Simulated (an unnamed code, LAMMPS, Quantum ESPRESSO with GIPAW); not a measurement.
# A simulated 17O 3Q-MAS spectrum of Si11B4O28

The model is an amorphous boron-doped silica of 43 atoms, Si11B4O28, relaxed by DFT; shifts by GIPAW (PBE, against liquid water), field gradients by PAW. The triple-quantum MAS spectrum is simulated at 14.1 T (81.4 MHz, spin 5/2), sheared, with both axes in ppm so that δ_F1 = δ_iso − (10/17) δ_QIS and the centre of gravity δ_F2 = δ_iso + δ_QIS.

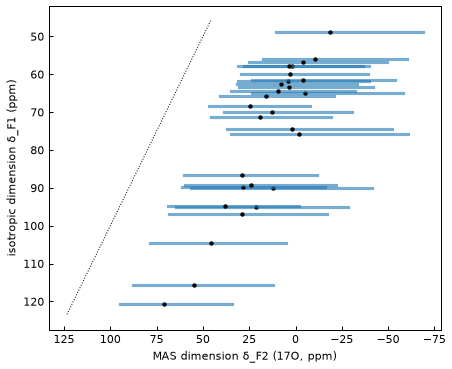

Each bar is the ridge of one atom, or of like atoms, drawn over its width; the dot is its centre of gravity, and the dotted line is δ_F1 = δ_F2.

| ridge | atoms | δ_F1 (ppm) | δ_F2 (ppm) |
| --- | --- | --- | --- |
| 1 | 1 | 120.68 | 71.29 |
| 2 | 1 | 115.76 | 54.98 |
| 3 | 1 | 104.58 | 45.89 |
| 4 | 1 | 96.93 | 28.72 |
| 5 | 1 | 95.09 | 21.54 |
| 6 | 1 | 94.79 | 38.17 |
| 7 | 1 | 90.17 | 12.18 |
| 8 | 1 | 89.90 | 28.21 |
| 9 | 1 | 89.21 | 23.98 |
| 10 | 1 | 86.59 | 28.84 |
| 11 | 1 | 75.87 | -2.07 |
| 12 | 1 | 74.39 | 1.94 |
| 13 | 1 | 71.30 | 19.17 |
| 14 | 1 | 70.01 | 12.67 |
| 15 | 1 | 68.34 | 24.42 |
| 16 | 1 | 65.72 | 16.14 |
| 17 | 1 | 65.00 | -4.91 |
| 18 | 1 | 64.48 | 9.36 |
| 19 | 1 | 63.39 | 3.28 |
| 20 | 1 | 62.64 | 7.82 |
| 21 | 1 | 61.75 | 3.89 |
| 22 | 1 | 61.40 | -4.29 |
| 23 | 1 | 60.04 | 3.19 |
| 24 | 1 | 57.87 | 1.98 |
| 25 | 1 | 57.86 | 3.64 |
| 26 | 1 | 56.90 | -3.93 |
| 27 | 1 | 56.02 | -10.39 |
| 28 | 1 | 48.84 | -18.43 |

Q: What are the isotropic shift and the quadrupolar product behind each ridge?

δ_iso = (17 δ_F1 + 10 δ_F2) / 27 and δ_QIS = (17/27)(δ_F2 − δ_F1) = −6000 (P_Q/ν0)² ppm, with P_Q = |C_Q| (1 + η²/3)^½.

| ridge | δ_iso (ppm) | P_Q (MHz) | surroundings in the model | mean bond (Å) | bridge angle (°) |
| --- | --- | --- | --- | --- | --- |
| 1 | 102.4 | 5.86 | bridging B-O-B | 1.377 | 127 |
| 2 | 93.3 | 6.50 | bridging B-O-B | 1.377 | 132 |
| 3 | 82.8 | 6.39 | bridging B-O-Si | 1.509 | 130 |
| 4 | 71.7 | 6.89 | bridging B-O-Si | 1.505 | 136 |
| 5 | 67.8 | 7.15 | bridging B-O-Si | 1.502 | 131 |
| 6 | 73.8 | 6.28 | bridging B-O-Si | 1.503 | 131 |
| 7 | 61.3 | 7.37 | bridging B-O-Si | 1.501 | 148 |
| 8 | 67.1 | 6.55 | bridging B-O-Si | 1.505 | 139 |
| 9 | 65.1 | 6.74 | bridging B-O-Si | 1.505 | 137 |
| 10 | 65.2 | 6.34 | bridging B-O-Si | 1.506 | 129 |
| 11 | 47.0 | 7.36 | bridging Si-O-Si | 1.651 | 153 |
| 12 | 47.6 | 7.10 | bridging Si-O-Si | 1.654 | 137 |
| 13 | 52.0 | 6.02 | bridging Si-O-Si | 1.632 | 134 |
| 14 | 48.8 | 6.32 | bridging Si-O-Si | 1.624 | 147 |
| 15 | 52.1 | 5.53 | bridging Si-O-Si | 1.628 | 134 |
| 16 | 47.4 | 5.87 | bridging Si-O-Si | 1.637 | 134 |
| 17 | 39.1 | 6.97 | bridging Si-O-Si | 1.637 | 151 |
| 18 | 44.1 | 6.19 | bridging Si-O-Si | 1.640 | 135 |
| 19 | 41.1 | 6.47 | bridging Si-O-Si | 1.627 | 150 |
| 20 | 42.3 | 6.18 | bridging Si-O-Si | 1.630 | 141 |
| 21 | 40.3 | 6.34 | bridging Si-O-Si | 1.624 | 147 |
| 22 | 37.1 | 6.76 | bridging Si-O-Si | 1.623 | 162 |
| 23 | 39.0 | 6.29 | bridging Si-O-Si | 1.627 | 145 |
| 24 | 37.2 | 6.24 | bridging Si-O-Si | 1.621 | 144 |
| 25 | 37.8 | 6.14 | bridging Si-O-Si | 1.627 | 140 |
| 26 | 34.4 | 6.50 | bridging Si-O-Si | 1.623 | 147 |
| 27 | 31.4 | 6.80 | bridging Si-O-Si | 1.612 | 174 |
| 28 | 23.9 | 6.84 | bridging Si-O-Si | 1.620 | 159 |

The last columns come from the model and can't be read from the spectrum alone. By surroundings the 17O shifts are bridging B-O-B: 93.3 to 102.4; bridging B-O-Si: 61.3 to 82.8; bridging Si-O-Si: 23.9 to 52.1 ppm. The shares of structural units belong to this one small cell, cooled at 100 K/ps, and are not those of a real glass. In tests on four oxide crystals this set-up gave field gradients 4 to 9 % above those of a second PAW code at oxygen, and 6 % below at Al in corundum. The response used a single k-point, (¼, ¼, ¼). In tests on three oxide cells of about 25 atoms that left errors of 1 to 3.5 ppm on Si and Al, under 1 ppm on B, Li and H and 5 to 12 ppm on O (r.m.s., against a shifted 2×2×2 mesh); other nuclei were not tested. Spans missed by up to 10 ppm on Si and Al and by tens of ppm on O, so none are given for anions. The reference line of 17O has a scatter of 5.0 ppm.

Wall times in the study that this comes from, which may hold more runs than are used here (PBE, Si11B4O28, 43 atoms), on shared hosts:

| program | run | k-mesh | cutoff | hardware | wall time |
| --- | --- | --- | --- | --- | --- |
| unnamed code | SCF and fields at the nuclei | 2×2×2 | 420 eV | 6 threads of Intel Xeon at 2.30GHz | 17 s |

Each time is that of one step. Some steps read the files of earlier runs, which need not all be listed here.

[Hosts, paths, dates, database ids (printed as entryN), source tags and the programs' standing remarks are cut or masked in the printed files.]

[Where a shifted k mesh is named, it is that of the shielding runs; field gradients and relaxations by the unnamed code can have run on the unshifted mesh.]

[This study's Quantum ESPRESSO runs used a patched development version (8.0dev).]
